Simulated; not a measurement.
## MoS$_{2}$: single-point calculation

The run: single-point calculation of MoS$_{2}$ (Fm-3m, 3 atoms in the cell). Method and program: DFT, pw91, plane waves, PAW.

The structure was built on a prototype by a generator. The geometry comes from this level: r2SCAN.

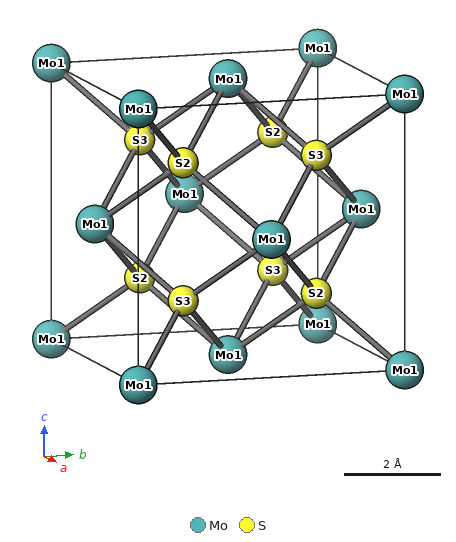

**Figure 1.** The structure (ball-and-stick view of the cell 4 times as large as that of the calculation, set on its symmetry axes, seen slightly off an axis; atoms are numbered from 1 in the order of the input).

## The input
```yaml
crystal:
  lattice:
    - [0.0, 2.9323968606, 2.9323968606]
    - [2.9323968606, 0.0, 2.9323968606]
    - [2.9323968606, 2.9323968606, 0.0]
  atoms:
    - { symbol: Mo, position: [0.0, 0.0, 0.0] }
    - { symbol: S, position: [0.25, 0.25, 0.25] }
    - { symbol: S, position: [0.75, 0.75, 0.75] }
kpoints:
  mp_grid: { grid: [6, 6, 6] }
hamiltonian:
  xc: pw91
scf:
  occupations: { method: fermi_dirac, width: 0.02 }
  n_extra_bands: 4
output:
  forces: true
  stress: true
  eigenvalues: true
```

Machine: 4 threads of Arm Neoverse V1, 112 GiB of memory available, shared host.

Launch command:
```bash
dft run input.yaml --threads 4 --pin off --max-ram 3686MiB --backend cpu --events-out ev --progress --plain --runs-dir out
```

## What the program printed
```
Error: YAML parse error: error: line 13 column 7: hamiltonian.xc: unknown variant `pw91`, expected one of `lda`, `lda-pw`, `pw92`, `pbe`, `pbesol`, `rpbe`, `revpbe`, `blyp`, `pbe0`, `revpbe0`, `b3lyp`, `b3lyp5`, `hse06`, `wpbeh`, `hiss`, `lc_wpbe`, `cam_b3lyp`, `hf`, `r2scan`, `r2scanh`, `r2scan0`, `r2scan50`
  --> <input>:13:7
   |
11 |   mp_grid: { grid: [6, 6, 6] }
12 | hamiltonian:
13 |   xc: pw91
   |       ^ hamiltonian.xc: unknown variant `pw91`, expected one of `lda`, `lda-pw`, `pw92`, `pbe`, `pbesol`, `rpbe`, `revpbe`, `blyp`, `pbe0`, `revpbe0`, `b3lyp`, `b3lyp5`, `hse06`, `wpbeh`, `hiss`, `lc_wpbe`, `cam_b3lyp`, `hf`, `r2scan`, `r2scanh`, `r2scan0`, `r2scan50`
14 | scf:
15 |   occupations: { method: fermi_dirac, width: 0.02 }
   |
```

## What the run reported

```csv
quantity,value
outcome,refused by the program
space group (tolerance 0.01 Å),Fm-3m (225)
```

## Diagnosis

Some settings of this run were drawn to be unusual or wrong. The program refused the input: “YAML parse error: error: line 13 column 7: hamiltonian.xc: unknown variant `pw91`, expected one of `lda`, `lda-pw`, `pw92`, `pbe`, `pbesol`, `rpbe`, `revpbe`, `blyp`, `pbe0`, `revpbe0`, `b3lyp`, `b3lyp5`, `hse06`, `wpbeh`, `hiss`, `lc_wpbe`, `cam_b3lyp`, `hf`, `r2scan`, `r2scanh`, `r2scan0`, `r2scan50` --> …”

Timing: the run behind this (3 atoms in its input) lasted 0.01 s of wall time on 4 threads of Arm Neoverse V1. The machine was shared, and the program was a development build.
